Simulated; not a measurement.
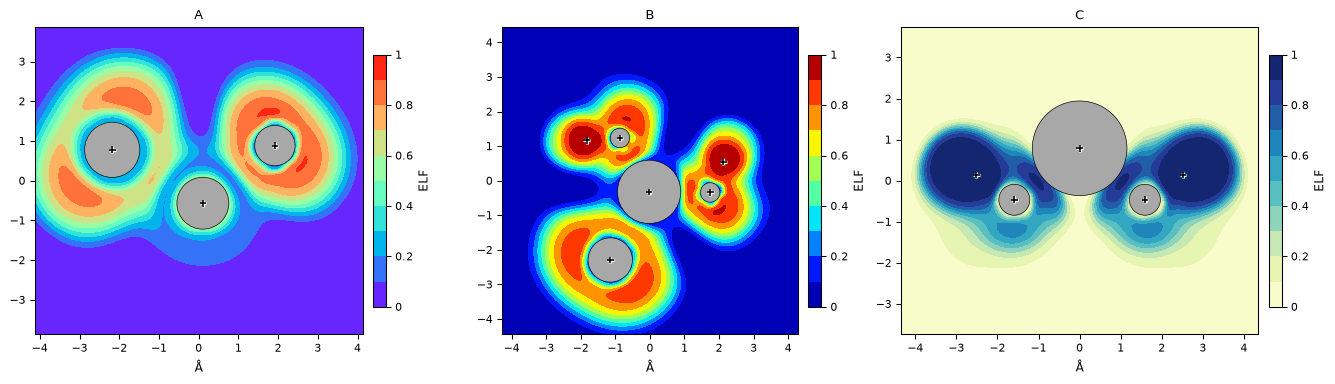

The electron localisation function of 3 systems, each on a plane through atoms (crosses mark nuclei in the plane; grey discs cover the cores).

Theory: isolated molecule in a Gaussian basis; Kohn-Sham density functional theory, functional PBE0.

System 1: C2H6Cl2Ti (SMILES [CH3][Ti]([CH3])([Cl])[Cl]), the plane of atoms Ti5, C2 and H9. Geometry: PBE0-D4/def2-SVP.

```xyz
11

C    -1.4754    0.0882    0.3025
C     1.4903   -1.0585    0.3474
Cl    0.2388   -0.0015   -2.6462
Cl    1.0974    2.3272    0.1922
Ti    0.3586    0.3908   -0.5000
H    -1.4101    0.1990    1.3977
H    -2.1714    0.8382   -0.1095
H    -1.8179   -0.9261    0.0374
H     2.5230   -0.9684   -0.0292
H     1.4780   -0.9265    1.4422
H     1.0757   -2.0429    0.0733
```

System 2: BrGaH2O2 (SMILES [OH][Ga]([OH])[Br]), the molecular plane. Geometry: PBE0-D4/def2-SVP.

```xyz
6

Br   -4.2216    0.9200    1.4168
Ga   -2.6335   -0.6946    1.5450
O    -3.0656   -2.2754    2.2054
O    -0.9693   -0.4169    1.0007
H    -2.3223   -2.8892    2.2139
H    -0.8088    0.4674    0.6545
```

System 3: Cl3ISn (SMILES [Cl][Sn]([Cl])([Cl])[I]), the plane of atoms Cl3, Sn5 and I4. Geometry: PBE0-D4/def2-SVP; core potentials replace the inner electrons of I and Sn.

```yaml
atoms:
  - { symbol: Cl, position_ang: [-1.1813, -1.3059, -2.9694] }
  - { symbol: Cl, position_ang: [2.0775, -1.0175, -1.1135] }
  - { symbol: Cl, position_ang: [-0.5894, 1.5938, -0.6481] }
  - { symbol: I, position_ang: [1.4391, 1.5914, -4.2094] }
  - { symbol: Sn, position_ang: [0.4202, 0.1932, -2.2031] }
```

**Which map belongs to which system?**

Panel A is system 3, Cl3ISn: the plane holds Cl, I and Sn. Sn–Cl (2.32 Å): the ELF peaks at about 0.80 in the valence shell of Cl, 0.8 Å from its nucleus, and drops to about 0.15 between the two atoms. Panel B is system 2, BrGaH2O2: the plane holds Br, Ga, O and H. Ga–O (1.77 Å): the ELF peaks at about 0.85 in the valence shell of O, 0.6 Å from its nucleus, and is about 0.25 at the midpoint. Panel C is system 1, C2H6Cl2Ti: the plane holds C, Ti and H. C–Ti (2.02 Å): the ELF peaks at about 0.90 in the valence shell of C, 0.7 Å from its nucleus, and is about 0.60 at the midpoint.

Cost: 3 timed runs behind this (inputs of 5 to 11 atoms) took 9.3 to 23 s of wall time each, on 2 threads of Arm Neoverse V1 or Arm Neoverse V2. Launch command: `dft run input.yaml --threads 2 --pin off --max-ram 5220MiB --events-out events.jsonl --progress --plain --runs-dir runs`. The hosts were shared, so the times are rough. The program was a development build.
